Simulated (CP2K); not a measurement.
# Ketene: bond lengths and angles

Ketene (C₂H₂O), its geometry optimised with PBE in CP2K. Hydrogen atoms carry no label.

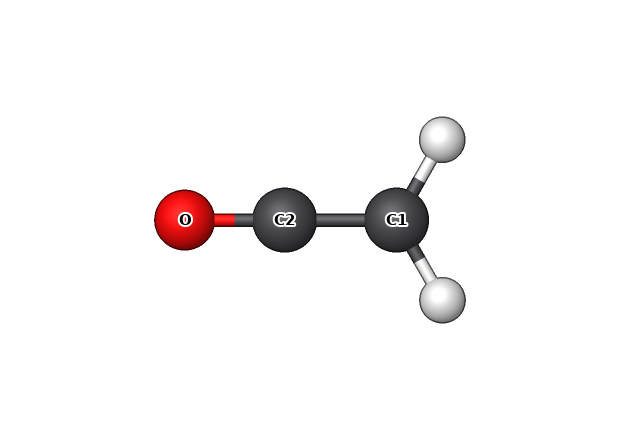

Among the bonds without hydrogen the shortest is a C–O bond with 1.177 Å, the longest a C–C bond with 1.316 Å.

| bond | length (Å) |
| --- | --- |
| C1–C2 | 1.316 |
| C2–O | 1.177 |

```
  angle  degrees
C1–C2–O    179.9
```

Run time: 83 s on 2 threads of Arm Neoverse V1, shared host (CP2K, relaxation, PBE, C2H2O, 5 atoms, basis TZV2P-MOLOPT).
